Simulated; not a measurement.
**BCl2F: molecular dynamics**

Aim: follow the molecule's vibrations and see whether its bonds hold. The start is relaxed first. Runs: 150 steps of 2 fs at constant energy, with velocities drawn for 400 K; 150 steps of 2 fs under a Langevin thermostat at 300 K. SMILES of the start: FB(Cl)Cl.

Method: RKS PBE0/6-31G.

### 1 The starting structure

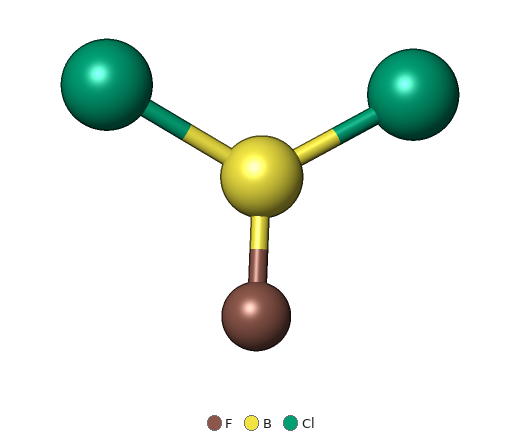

The starting structure, seen from a chosen angle (fluorine brown, boron yellow, chlorine teal).

Structure file:

```xyz
4

F     0.1574   -1.3193   -0.8645
B    -0.0034   -0.0923   -0.0585
Cl   -1.6667    0.4063    0.6221
Cl    1.5682    0.9450    0.2806
```

### 2 Preparing the start

The input, input.yaml:

```yaml
crystal:
  periodic: [false, false, false]
  atoms:
    - { symbol: F, position_ang: [0.1574, -1.3193, -0.8645] }
    - { symbol: B, position_ang: [-0.0034, -0.0923, -0.0585] }
    - { symbol: Cl, position_ang: [-1.6667, 0.4063, 0.6221] }
    - { symbol: Cl, position_ang: [1.5682, 0.945, 0.2806] }
basis:
  gaussian: { orbitals: "6-31G" }
hamiltonian:
  xc: pbe0
relax:
  f_tol: 0.02
  max_steps: 40
scf:
  lower_state_search: "off"
output:
  orbitals: {}
```

The run is started by

```console
> dft run input.yaml --threads 1 --pin off --max-ram 2048MiB --backend cpu --events-out ev --progress --plain --runs-dir out
```

What it wrote, cut to the lines that bear on the results:

```text
Warning: RAYON_NUM_THREADS=1 ignored (pool sized by the plan → 1); use --threads N
[...]
Functional definition: PBE0
[...]
520 factors; integrals over basis functions are off by at most 9.2e-5 eV
[...]
mean field -28426.89037996 eV, -1044.6689530253 hartree, gradient 1.1e-6 eV, S^2 0.000000; 0 other end points of the search recorded, 0 dependent functions left out
[...]
reference -28426.89039571 eV, -1044.6689536039 hartree; 24, 24 occupied and 20, 20 virtual orbitals, 520 factors
relax step   1: F+E_penalty+E_count = -28426.89037996 eV  Δ(F+E_penalty+E_count) = +0.000e0 eV  max|allowed force component| = 3.410e0 eV/Å  Δτ_max = 0.0000 Å  (13 SCF iters, accepted)
[...]
relax step   4: F+E_penalty+E_count = -28427.50618155 eV  Δ(F+E_penalty+E_count) = -9.086e-2 eV  max|allowed force component| = 1.717e-1 eV/Å  Δτ_max = 0.0429 Å  (18 SCF iters, accepted)
[...]
relax step   5: F+E_penalty+E_count = -28427.50682466 eV  Δ(F+E_penalty+E_count) = -6.431e-4 eV  max|allowed force component| = 1.097e-2 eV/Å  Δτ_max = 0.0035 Å  (18 SCF iters, accepted)
Total energy: -28427.50684040 eV, -1044.6916075283 hartree
Atom 0 at     0.133258    -1.214459    -0.796464 Å, force    -0.003602     0.010969     0.007704 eV/Å
Atom 1 at     0.021248    -0.090530    -0.054847 Å, force     0.002853    -0.009389    -0.006439 eV/Å
Atom 2 at    -1.570332     0.367299     0.573294 Å, force    -0.001899    -0.002236    -0.001077 eV/Å
Atom 3 at     1.471326     0.877390     0.257717 Å, force     0.002648     0.000657    -0.000188 eV/Å
Dipole moment:    -0.003532     0.033267     0.021987 e Å
Checks for a lower state left out: stability, starts, cluster_reference, orbital_swaps, neighbouring_geometries, increment
```

It took 5.6 s on 1 thread of an Arm CPU, shared host; peak memory 0.1 GiB.

Step by step:

```csv
step,energy from step 1 (eV),largest force component (eV/Å)
1,0.0000,3.4096
2,-0.5249,1.4562
3x,-0.3575,1.6750
4,-0.6158,0.1717
5,-0.6164,0.0110
```

Step 1 is the start. 1 step was tried and not accepted (marked x).

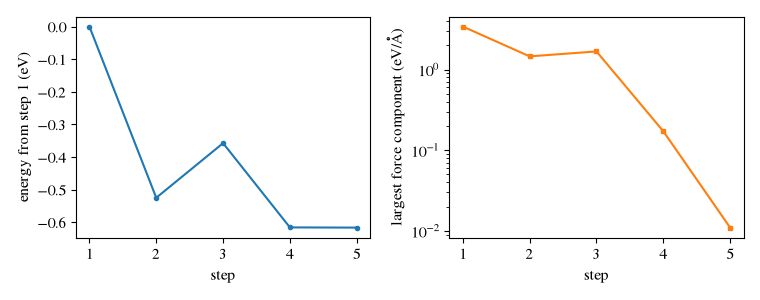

How energy and force went from step to step.

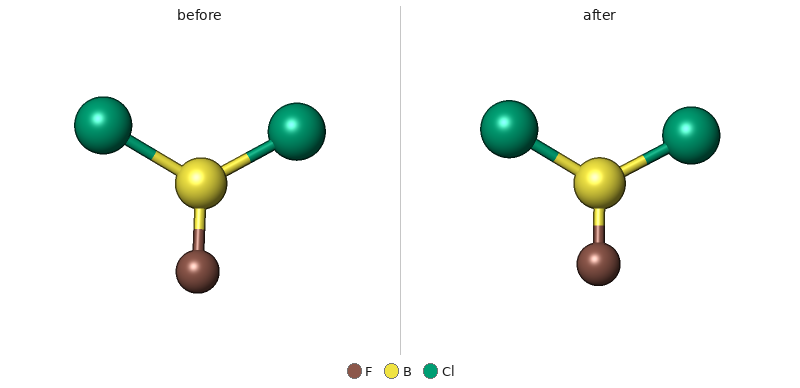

Before and after, at one scale.

After: Bond lengths: F1–B2 1.351 Å, B2–Cl3 1.771 Å, B2–Cl4 1.771 Å. Angles: F1–B2–Cl3 119.0°, F1–B2–Cl4 118.9°, Cl3–B2–Cl4 122.1°.

### 3 Run 1

150 steps of 2 fs at constant energy, with velocities drawn for 400 K, from the relaxed start.

The input, input.yaml:

```yaml
crystal:
  periodic: [false, false, false]
  atoms:
    - { symbol: F, position_ang: [0.133258, -1.214459, -0.796464] }
    - { symbol: B, position_ang: [0.021248, -0.09053, -0.054847] }
    - { symbol: Cl, position_ang: [-1.570332, 0.367299, 0.573294] }
    - { symbol: Cl, position_ang: [1.471326, 0.87739, 0.257717] }
basis:
  gaussian: { orbitals: "6-31G" }
hamiltonian:
  xc: pbe0
md:
  timestep: 2.0
  n_steps: 150
  ensemble: nve
  temperature: 400.0
  initial_velocities: maxwell_boltzmann
  seed: 186435
scf:
  lower_state_search: "off"
```

The run is started by

```console
> dft run input.yaml --threads 1 --pin off --max-ram 2048MiB --backend cpu --events-out ev --progress --plain --runs-dir out
```

What it wrote, cut to the lines that bear on the results:

```text
Warning: RAYON_NUM_THREADS=1 ignored (pool sized by the plan → 1); use --threads N
[...]
Functional definition: PBE0
[...]
518 factors; integrals over basis functions are off by at most 1.2e-4 eV
[...]
mean field -28427.50685741 eV, -1044.6916081535 hartree, gradient 7.5e-7 eV, S^2 0.000000; 0 other end points of the search recorded, 0 dependent functions left out
[...]
reference -28427.50687314 eV, -1044.6916087318 hartree; 24, 24 occupied and 20, 20 virtual orbitals, 518 factors
md step     0: t =     0.00 fs  T =   400.0 K  F+E_penalty+E_count = -28427.50685741 eV  E_kin = 0.103408 eV  conserved = -28427.40344941 eV  (12 SCF iters)
[...]
md step    19: t =    38.00 fs  T =   304.9 K  F+E_penalty+E_count = -28427.48188754 eV  E_kin = 0.078832 eV  conserved = -28427.40305534 eV  (18 SCF iters)
[...]
md step    38: t =    76.00 fs  T =   134.0 K  F+E_penalty+E_count = -28427.43713895 eV  E_kin = 0.034645 eV  conserved = -28427.40249433 eV  (17 SCF iters)
[...]
md step    57: t =   114.00 fs  T =    73.5 K  F+E_penalty+E_count = -28427.42151062 eV  E_kin = 0.019009 eV  conserved = -28427.40250142 eV  (17 SCF iters)
[...]
md step    74: t =   148.00 fs  T =    65.3 K  F+E_penalty+E_count = -28427.41912264 eV  E_kin = 0.016891 eV  conserved = -28427.40223168 eV  (17 SCF iters)
md step    75: t =   150.00 fs  T =    88.3 K  F+E_penalty+E_count = -28427.42534918 eV  E_kin = 0.022835 eV  conserved = -28427.40251382 eV  (17 SCF iters)
```

### 4 More of the same log: dynamics from the start

Output, continued, cut to the lines that bear on the results:

```text
md step    76: t =   152.00 fs  T =   122.1 K  F+E_penalty+E_count = -28427.43437139 eV  E_kin = 0.031577 eV  conserved = -28427.40279420 eV  (17 SCF iters)
[...]
md step    94: t =   188.00 fs  T =   178.6 K  F+E_penalty+E_count = -28427.44881307 eV  E_kin = 0.046183 eV  conserved = -28427.40262971 eV  (17 SCF iters)
[...]
md step   112: t =   224.00 fs  T =   192.7 K  F+E_penalty+E_count = -28427.45223760 eV  E_kin = 0.049807 eV  conserved = -28427.40243016 eV  (18 SCF iters)
[...]
md step   130: t =   260.00 fs  T =   236.6 K  F+E_penalty+E_count = -28427.46376616 eV  E_kin = 0.061164 eV  conserved = -28427.40260179 eV  (17 SCF iters)
[...]
md step   148: t =   296.00 fs  T =   295.2 K  F+E_penalty+E_count = -28427.47924715 eV  E_kin = 0.076326 eV  conserved = -28427.40292114 eV  (16 SCF iters)
[...]
md step   149: t =   298.00 fs  T =   310.4 K  F+E_penalty+E_count = -28427.48313182 eV  E_kin = 0.080247 eV  conserved = -28427.40288502 eV  (17 SCF iters)
[...]
md step   150: t =   300.00 fs  T =   311.2 K  F+E_penalty+E_count = -28427.48327427 eV  E_kin = 0.080461 eV  conserved = -28427.40281371 eV  (16 SCF iters)
Total energy: -28427.48329011 eV, -1044.6907420714 hartree
Atom 0 at     0.128537    -1.228526    -0.791403 Å, force     0.021783    -0.126768    -0.169404 eV/Å
Atom 1 at     0.008007    -0.097587    -0.078228 Å, force     0.416001     0.621194     0.542809 eV/Å
Atom 2 at    -1.584413     0.365510     0.575255 Å, force     0.268395    -0.049420    -0.161041 eV/Å
Atom 3 at     1.491975     0.888869     0.260173 Å, force    -0.706179    -0.445006    -0.212364 eV/Å
Dipole moment:    -0.032858     0.008947    -0.003418 e Å
Checks for a lower state left out: stability, starts, cluster_reference, orbital_swaps, neighbouring_geometries, increment
```

Run time: 2.5 min. Hardware: 1 thread of an Arm CPU, shared host; peak memory 0.21 GiB.

### 5 Frames and traces

One step in 8; energies are changes from step 0:

```csv
time (fs),T (K),potential energy change (meV/atom),total energy change (meV/atom)
0.0,400,0.0,0.00
16.0,59,22.3,0.23
32.0,345,3.7,0.12
48.0,55,22.6,0.29
64.0,369,2.0,0.05
80.0,65,21.9,0.26
96.0,316,5.6,0.16
112.0,73,21.4,0.29
128.0,318,5.4,0.09
144.0,100,19.6,0.26
160.0,232,11.1,0.25
176.0,122,18.3,0.27
192.0,258,9.3,0.15
208.0,148,16.6,0.26
224.0,193,13.7,0.25
240.0,199,13.2,0.20
256.0,220,11.7,0.09
272.0,245,10.2,0.14
288.0,145,16.7,0.25
300.0,311,5.9,0.16
```

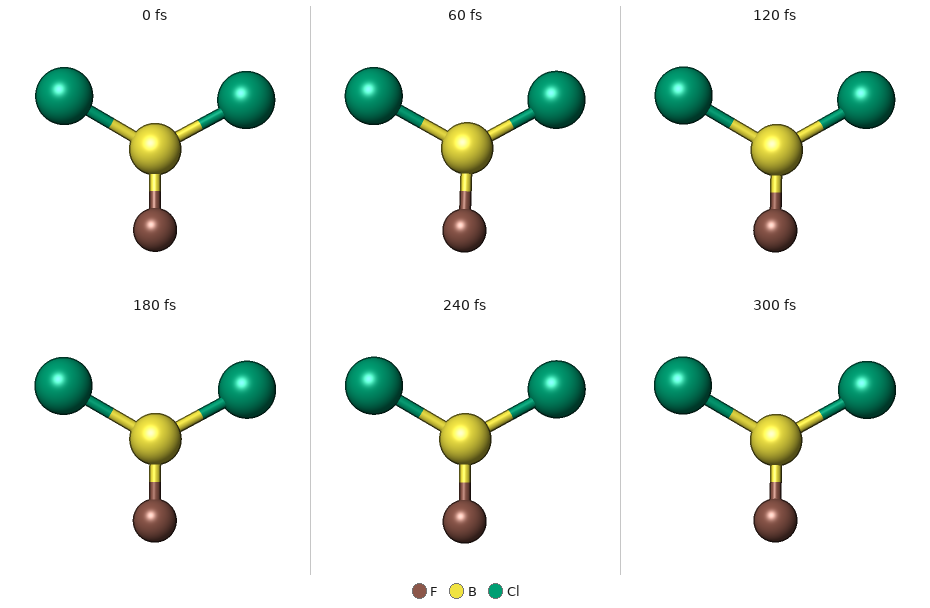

The system at six times, viewed from a chosen angle. Sticks join atoms within a bonding distance in each frame.

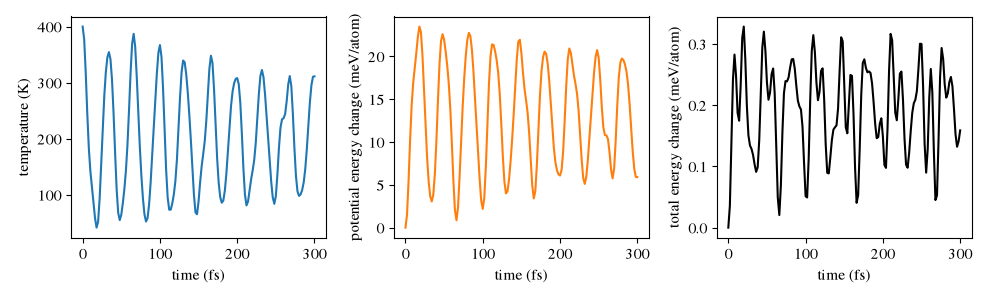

Time series of the run, each on its own scale.

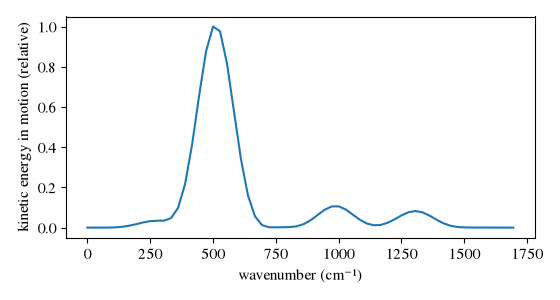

Power spectrum of the mass-weighted velocities; a run of 300 fs resolves no finer than about 220 cm⁻¹.

Maxima of the velocity power spectrum (cm⁻¹, relative height; resolution about 220 cm⁻¹): 500 (100), 1000 (11), 1310 (8).

[end of part 1 of 2]
